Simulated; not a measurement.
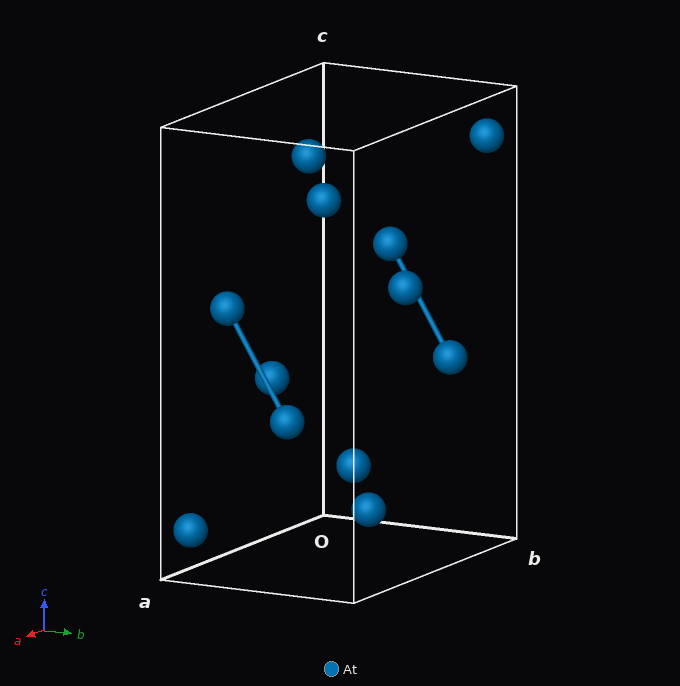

For At, the input geometry of an electronic-structure calculation (not necessarily at equilibrium): one unit cell is drawn above. Geometry calculated from the standardised cell; symmetry tolerance 0.002 Å.

```
At
1.0
     7.77426    0.00000    0.00000
     0.00000    5.08884    0.00000
     0.00000    0.00000   10.69714
At
8
Direct
  0.50000 0.65485 0.11750
  0.50000 0.34515 0.88250
  0.50000 0.15485 0.38250
  0.50000 0.84515 0.61750
  0.00000 0.15485 0.11750
  0.00000 0.84515 0.88250
  0.00000 0.65485 0.38250
  0.00000 0.34515 0.61750
```

What is its point group?

Answer. mmm (D2h), order 8, orthorhombic system: three twofold axes, three mirror planes, an inversion centre.

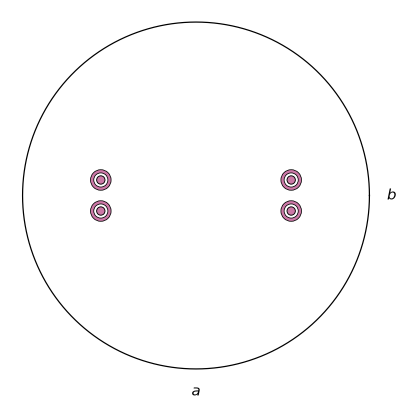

Stereographic projection: filled dots lie in the upper hemisphere, open rings in the lower. The poles are one general form. The c axis points at the viewer.

What does this class allow?

Answer. Class mmm is centrosymmetric, so neither piezoelectric nor pyroelectric; it is not chiral. Its Laue class is mmm.

Run time: a run of the PBE single point behind this (4 atoms in its input) needed 3.6 s on 8 threads (processor not recorded). The program was a development build.
